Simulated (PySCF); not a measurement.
**C₆H₅FO₂: NMR shielding calculation**

C₆H₅FO₂, computed with GIAO PBE0/pcSseg-1 NMR shielding, non-relativistic, gas phase (PySCF 2.14.0).

The geometry comes from this level: GFN2-xTB. Figures and captions count atoms from 1; the log counts them from 0 in places.

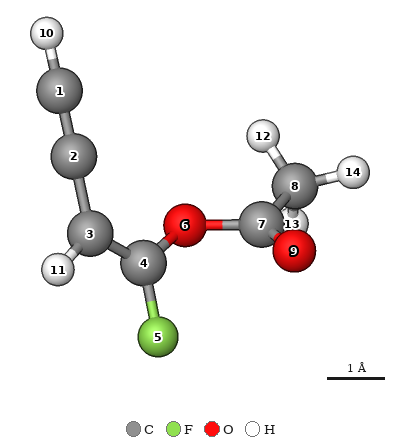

**Figure 1.** The structure as given in the input (ball-and-stick view, seen at a tilt; atoms are numbered from 1 in the order of the input). Bond lengths as drawn: C–C 1.20 to 1.50 Å, C–F 1.34 Å, C–H 1.05 to 1.09 Å and C–O 1.19 to 1.37 Å.

**Input file**
```
{"job": {"xc": "PBE0", "basis": "pcSseg-1", "kind": "nmr", "pop": true}, "charge": 0, "multiplicity": 1}
C     -2.332947     2.082966     0.836956
C     -2.209044     0.978684     0.382194
C     -2.084030    -0.320952    -0.140923
C     -0.907614    -0.861243    -0.447228
F     -0.826811    -2.111118    -0.932068
O      0.292375    -0.231066    -0.380709
C      1.286501    -0.745092     0.414542
C      2.543981     0.042646     0.215637
O      1.124341    -1.676662     1.140687
H     -2.445013     3.047065     1.234129
H     -2.985609    -0.893391    -0.296858
H      2.314019     1.104114     0.191875
H      2.982802    -0.232694    -0.741767
H      3.246370    -0.183730     1.011681
```

The first line tells a small driver script what to run in PySCF; the rest is the geometry in Å.

Run as:
```bash
OMP_NUM_THREADS=1 python <driver script> task.json out
```

**Output**
```
coarse grid: 12880 points
cycle   1  E = -480.9782123599  dE =  1.698e+00  |g| = 1.047e+00  |ddm| = 3.637e+00
cycle   2  E = -480.4726112280  dE =  5.056e-01  |g| = 1.926e+00  |ddm| = 2.085e+00
cycle   3  E = -481.1733421941  dE = -7.007e-01  |g| = 3.272e-01  |ddm| = 1.496e+00
cycle   4  E = -481.1923005115  dE = -1.896e-02  |g| = 1.002e-01  |ddm| = 2.772e-01
cycle   5  E = -481.1938667309  dE = -1.566e-03  |g| = 2.814e-02  |ddm| = 6.564e-02
cycle   6  E = -481.1940157843  dE = -1.491e-04  |g| = 1.095e-02  |ddm| = 2.625e-02
cycle   7  E = -481.1940402139  dE = -2.443e-05  |g| = 4.225e-03  |ddm| = 9.519e-03
cycle   8  E = -481.1940439965  dE = -3.783e-06  |g| = 1.103e-03  |ddm| = 3.118e-03
final grid: 128128 points
cycle   9  E = -481.2757216792  dE = -2.483e-05  |g| = 1.295e-02  |ddm| = 4.407e-02
cycle  10  E = -481.2756755443  dE =  4.613e-05  |g| = 2.054e-02  |ddm| = 1.960e-02
cycle  11  E = -481.2757510174  dE = -7.547e-05  |g| = 2.810e-03  |ddm| = 1.288e-02
cycle  12  E = -481.2757525263  dE = -1.509e-06  |g| = 5.220e-04  |ddm| = 1.960e-03
cycle  13  E = -481.2757525780  dE = -5.178e-08  |g| = 1.538e-04  |ddm| = 4.502e-04
cycle  14  E = -481.2757525822  dE = -4.148e-09  |g| = 7.996e-05  |ddm| = 1.423e-04
cycle  15  E = -481.2757525835  dE = -1.292e-09  |g| = 2.093e-05  |ddm| = 6.605e-05
cycle  16  E = -481.2757525836  dE = -8.981e-11  |g| = 7.380e-06  |ddm| = 1.807e-05
```

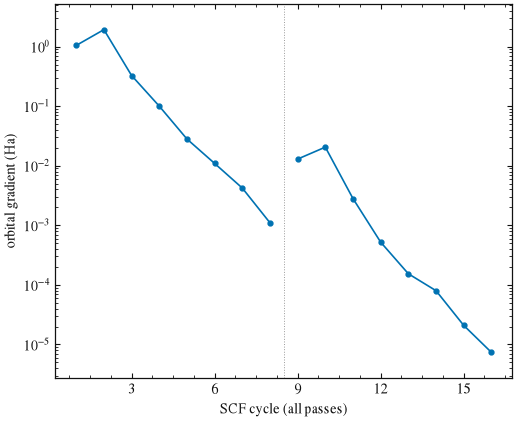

**Figure 2.** Convergence of the self-consistent field: orbital gradient against the SCF cycle. The dotted line marks the change from a coarse to the final integration grid. The first 8 cycles use a coarse grid, the final grid takes over at cycle 9, and the field converges after 16 cycles in all.

```
converged SCF energy = -481.2757525836

GIAO shielding tensors (ppm)
atom      isotropic    diamagn.    paramagn.     s11        s22        s33       span
  0 C       93.200     259.406    -166.206     29.446     45.604    204.549    175.103
  1 C      108.023     256.777    -148.754      7.052     17.941    299.076    292.024
  2 C      104.725     260.368    -155.642     35.144    121.931    157.102    121.959
  3 C       11.697     249.830    -238.133    -90.193     58.682     66.604    156.797
  4 F      235.591     476.149    -240.558    172.926    243.427    290.420    117.493
  5 O       69.432     407.087    -337.655    -55.016     91.078    172.234    227.249
  6 C       14.375     248.900    -234.525   -102.097     62.740     82.482    184.579
  7 C      164.096     250.032     -85.936    143.783    154.931    193.574     49.791
  8 O     -141.956     400.668    -542.624   -436.422   -253.101    263.654    700.077
  9 H       28.891      34.601      -5.711     24.863     25.261     36.549     11.686
 10 H       26.612      27.689      -1.077     22.518     28.439     28.880      6.361
 11 H       29.321      30.345      -1.024     25.208     29.179     33.575      8.367
 12 H       29.249      27.850       1.400     25.898     27.722     34.129      8.231
 13 H       29.677      27.171       2.506     25.780     27.768     35.483      9.704
```

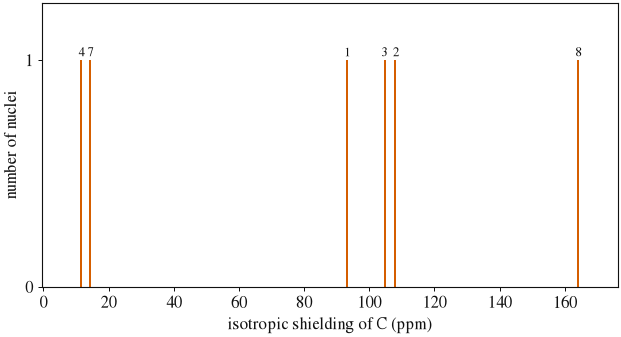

**Figure 3.** Isotropic shieldings of the carbon nuclei in this fixed geometry, labelled by atom number; shielding grows to the right, so chemical shift grows to the left. The least shielded is C4 (11.7 ppm), the most shielded C8 (164.1 ppm).

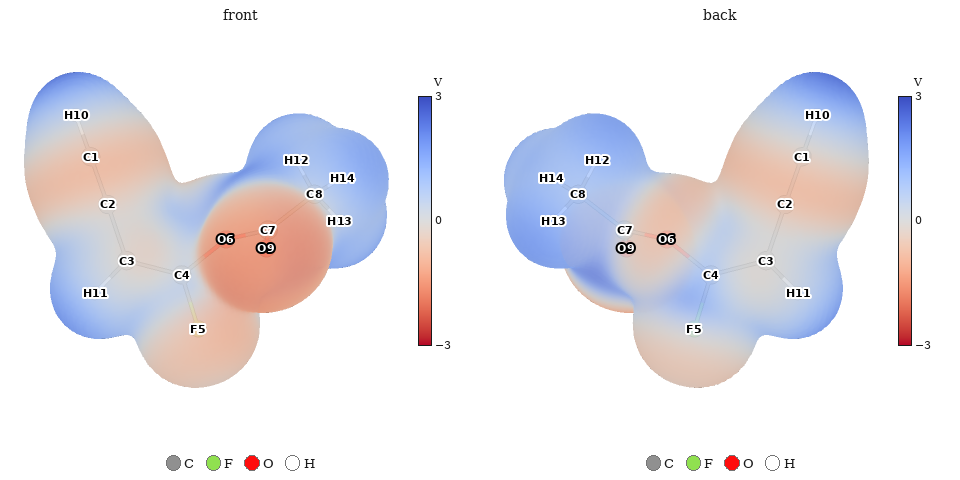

**Figure 4.** The electrostatic potential painted on the density surface at 0.004 e/bohr³, seen at a tilt and from behind; the colour scale runs from red (negative) to blue (positive). A positive charge is drawn to the negative regions and a negative charge to the positive ones. Its dipole moment is 2.54 D.

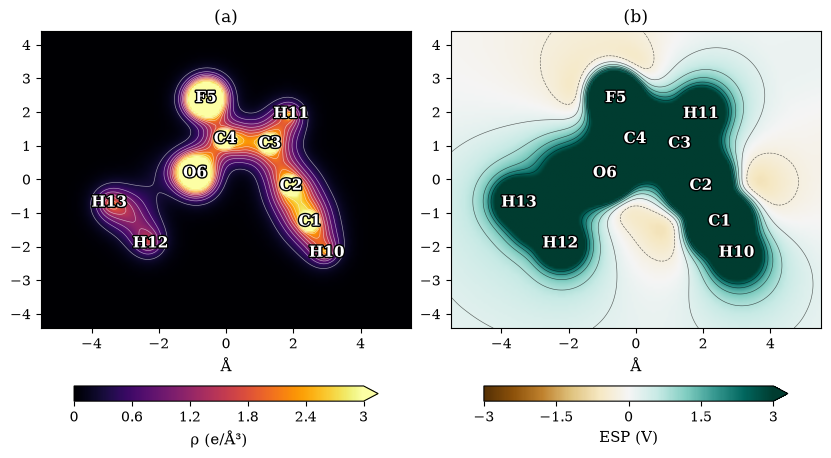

**Figure 5.** (a) electron density; (b) electrostatic potential on the plane of atoms C3, C4 and F5. The plane passes through C, F, O and H nuclei. C–C (1.20 Å): ρ is about 2.7 e/Å³ halfway. C–F (1.34 Å): ρ is about 2.3 e/Å³ halfway. C–H (1.05 Å): ρ is about 2.2 e/Å³ halfway. C–C (1.33 Å): ρ at the midpoint is about 2.3 e/Å³. C–O (1.36 Å): ρ at the midpoint is about 2.3 e/Å³, with its minimum of 2 e/Å³ about 0.5 Å from C.

**Summary**

```json
{"quantity": "outcome", "value": "converged"}
{"quantity": "total energy", "value": "−481.275753 hartree"}
{"quantity": "HOMO", "value": "−7.09 eV"}
{"quantity": "LUMO", "value": "−0.99 eV"}
{"quantity": "dipole moment", "value": "2.54 D"}
{"quantity": "isotropic shielding, C", "value": "11.7 to 164.1 ppm"}
{"quantity": "isotropic shielding, F", "value": "235.6 ppm"}
{"quantity": "isotropic shielding, O", "value": "−142.0 to 69.4 ppm"}
{"quantity": "isotropic shielding, H", "value": "26.6 to 29.7 ppm"}
{"quantity": "hardware", "value": "1 CPU thread, shared host"}
{"quantity": "wall time", "value": "25 s"}
{"quantity": "peak memory", "value": "0.75 GiB"}
```

Hardware: one thread of Arm Neoverse V2. The machine was shared with other jobs.
